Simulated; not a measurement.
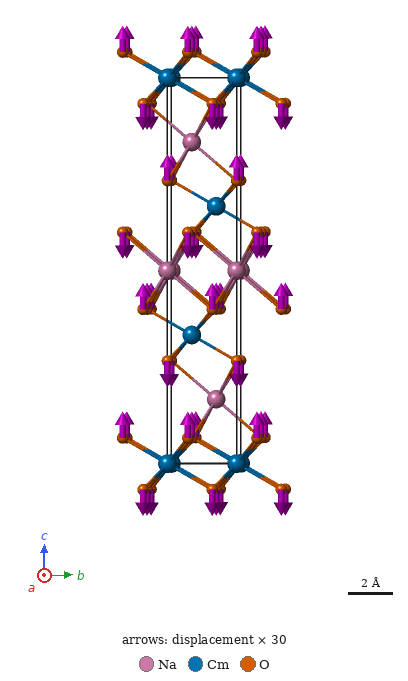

This is a relaxation of solid NaCmO2 (built on the NaFeO2 type) (coarse preliminary run). The starting structure is drawn; purple arrows show the displacements (the part carried along by the change of the cell is left out), 30 times their true length.

Style: ball-and-stick. Shown: the conventional cell (3 times the calculation's cell), from a free direction. Lengths and directions refer to the drawn axes.

Case: volume 16.490 Å^3/atom.

Computed with an electronic-structure code, DFT PBE, scalar-relativistic, plane waves, PAW.

Input file:
```yaml
crystal:
  lattice:
    - [1.7911992526, 1.0341493706, 5.9346767488]
    - [-1.7911992526, 1.0341493706, 5.9346767488]
    - [0.0, -2.0682987413, 5.9346767488]
  atoms:
    - { symbol: Na, position: [0.5, 0.5, 0.5] }
    - { symbol: Cm, position: [0.0, 0.0, 0.0], spin: 7.03 }
    - { symbol: O, position: [0.2663224259, 0.2663224259, 0.2663224259] }
    - { symbol: O, position: [0.7336775741, 0.7336775741, 0.7336775741] }
basis:
  ecutwfc: 420
  ecutrho_ratio: 4
kpoints:
  mp_grid: { grid: [6, 6, 6] }
hamiltonian:
  xc: pbe
scf:
  occupations: { method: gaussian, width: 0.05 }
output:
  forces: true
  stress: true
  eigenvalues: true
  populations: true
magnetization:
  spin_polarized: true
relax:
  f_tol: 0.04
  max_steps: 40
  cell: { stress_tol: 0.4, fix: [volume] }
```

Launched with:
```bash
dft run input.yaml --threads 2 --pin off --max-ram 3072MiB --backend cpu --events-out ev --progress --plain --runs-dir out
```

Question: Which element moves most?

Answer: Oxygen: up to 0.041 Å, against 0.000 Å for sodium.

Question: What did the optimiser do to the structure, and how much energy did it gain?

Answer: The energy falls by 19.5 meV per cell of the calculation in 3 accepted moves (4 points after the start). The largest force component goes from 0.4 to 0.0012 eV/Å. Pressure: −2.21 GPa at the start and −4.07 GPa at the end. At 1 point the geometry stayed and the basis and grid were re-selected for the new cell (energy shift of 0.4 meV per cell of the calculation at most each time). The largest moves relative to the cell, 0.041 Å, are those of O3 and O4. O4 goes along +c. Na and Cm stay in place. The drawn cell changes at constant volume: a = b 3.582 → 3.600 Å (+0.5 %), c 17.804 → 17.629 Å (−1.0 %). Near-neighbour distances that change, for instance: Na1–O3 2.725 → 2.695 Å, Cm2–O3 2.388 → 2.411 Å. The space group stays R-3m (No. 166). The run may lie on a higher electronic state than the lowest, so the end point isn't shown to be the ground-state structure.

Cost: a run of the PBE fixed-volume relaxation behind this (4 atoms in its input) took 23 s of wall time on 2 threads (processor not recorded). The program was a development build.
